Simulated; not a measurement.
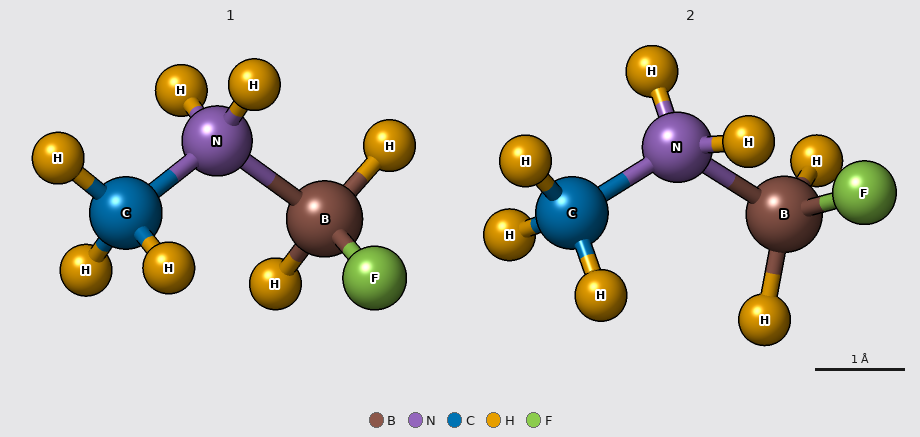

Two geometries of CH7BFN (started from a transition state, displaced along its imaginary mode), drawn at one scale. One is the start of a relaxation, the other its converged end. Style: ball-and-stick. Shown at a tilt.

Computed with RKS PBE0-D4/def2-TZVP. Settings: force threshold 0.005 eV/Å; at most 200 steps.

### Which one is relaxed?

Structure 1 is the relaxed one. The atom that moves furthest after the best rigid fit is the F atom (1.02 Å). By element the largest moves are F 1.02 Å, H 0.86 Å, C 0.21 Å, N 0.10 Å, B 0.05 Å. Among the contacts that change: B–F 1.454 → 1.399 Å, B–N 1.601 → 1.643 Å, H–N 1.028 → 1.016 Å, C–H 1.097 → 1.089 Å. Among the angles between lasting bonds that change: B–N–H 72.9° → 107.3°, N–B–F 92.6° → 104.0°, H–N–H 117.1° → 106.9°. Among other motions, groups turn about B–N by about 55°. After 16 accepted moves (18 points after the start) the energy has fallen by 0.879 eV. The largest force component goes from 2.8 to 0.0045 eV/Å. The line search rejected the trial steps at points 4, 9 of the run, counted from 0.

The PBE0-D4/def2-TZVP run behind this (11 atoms in its input) needed 69 s of wall time on 4 threads of Intel Xeon at 2.5 GHz. Command: `dft run in.yaml --threads 4 --pin off --events-out ev --progress --plain --max-ram 9574MiB`. The host was shared, and the program was a development build.
